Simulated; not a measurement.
**FH₉O₂Si₄: density, localisation and related maps**

```xyz
16

Si   -0.3070   -0.5734    0.5225
Si   -0.0106    0.0567    2.7460
H    -1.3339    0.1971    3.4137
H     0.8082   -0.9607    3.4609
H     0.6974    1.3672    2.7744
O     1.1375   -0.7930   -0.2481
Si    2.4139   -1.1532   -1.2894
H     1.9286   -1.9805   -2.4292
H     2.9841    0.1220   -1.8072
H     3.4573   -1.8982   -0.5331
O    -1.2528    0.5083   -0.2924
Si   -2.1994    1.3768   -1.3849
H    -3.6350    1.2222   -1.0226
H    -1.8124    2.8127   -1.3083
H    -1.9719    0.8734   -2.7695
F    -1.1100   -2.0528    0.4537
```

Level of theory: RKS BHLYP/6-31G.

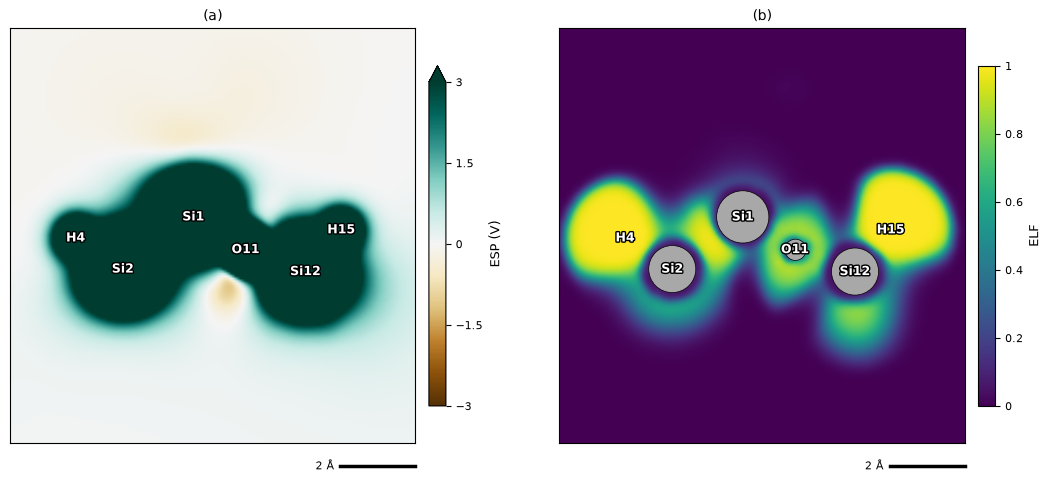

Figure 1. (a) electrostatic potential; (b) ELF on the plane of atoms Si1, Si2 and H4. Grey discs cover the atomic cores in the ELF map.

### What do the fields say about this system?

- The section cuts through Si, H and O sites.
- Si–O (1.65 Å): the ELF peaks at about 0.80 between the atoms (a shared but strongly polarised pair).
- Si–Si (2.33 Å): the ELF peaks at about 1 between the atoms: a shared electron pair.
- Si–H (1.49 Å): the ELF climbs to about 1 towards the hydrogen, as it does in any bond to H.
- The ELF also peaks beside O11, away from the bonds: lone-pair regions.
- In this plane, outside the dense part of the molecule, the potential is most negative (−1.0 V) near O11.

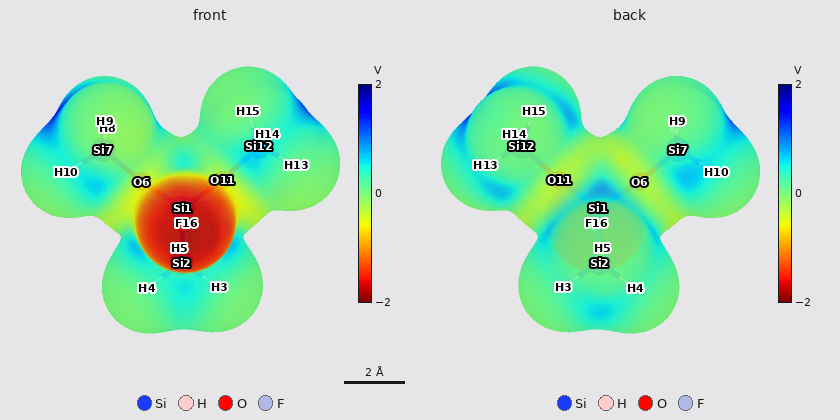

Figure 2. The electrostatic potential painted on the density surface at 0.001 e/bohr³, seen from the front and from behind; the colour scale runs from red (negative) to blue (positive).

### Which sites attract a positive test charge, and which a negative one?

A positive charge is drawn to the negative regions and a negative charge to the positive ones. The most negative region (about −1.7 V) lies over F16, the most positive (about +1.3 V) over Si7 and Si12.

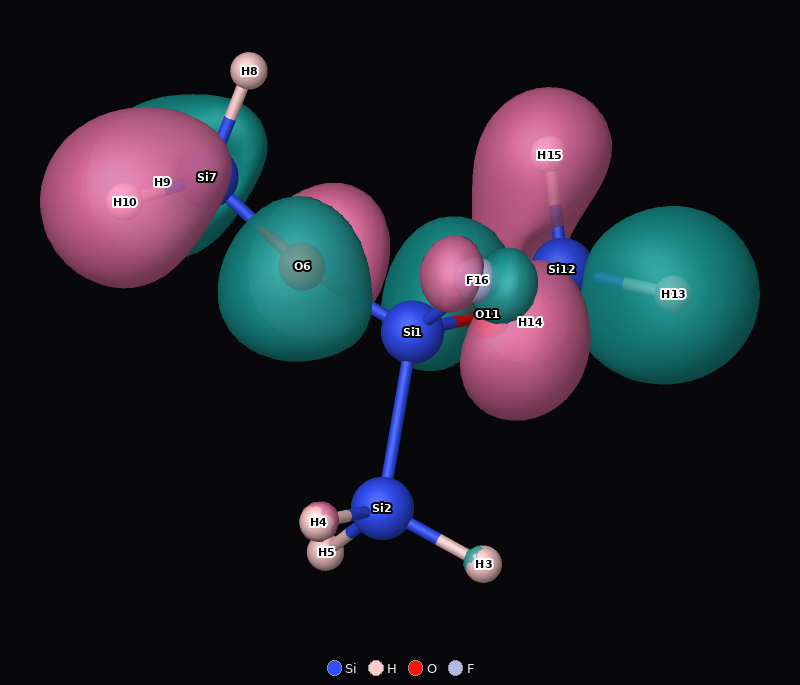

Figure 3. The HOMO−1 at ±0.06 Å⁻³ᐟ² (teal and pink are the two phases), seen at a tilt.

### What is the character of this orbital?

By Hirshfeld shares it lies mainly on O6 (about 25 %), O11 (about 25 %), H13 (about 10 %), Si12 (about 10 %), Si7 (about 10 %) and H10 (about 10 %). Its energy is −10.10 eV.

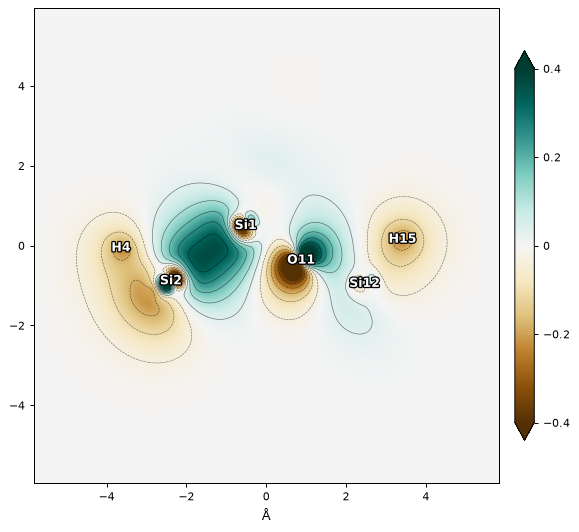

Figure 4. The HOMO on the plane of atoms Si1, Si2 and H4 (values in Å⁻³ᐟ²; the overall sign is arbitrary).

### Where does this orbital lie, and at what energy?

It lies mainly on Si2 (about 25 %), Si1 (about 20 %), O6 (about 15 %), O11 (about 15 %) and F16 (about 5 %). Its energy is −9.56 eV.

Run time: the BHLYP/6-31G relaxation behind this (16 atoms in its input) took 1.8 min of wall time on 2 threads of Arm Neoverse V1, with a peak memory of 0.28 GiB. Launch command: `dft run input.yaml --threads 2 --pin off --max-ram 3072MiB --backend cpu --events-out ev --progress --plain --runs-dir out`. The host was shared, and the program was a development build.
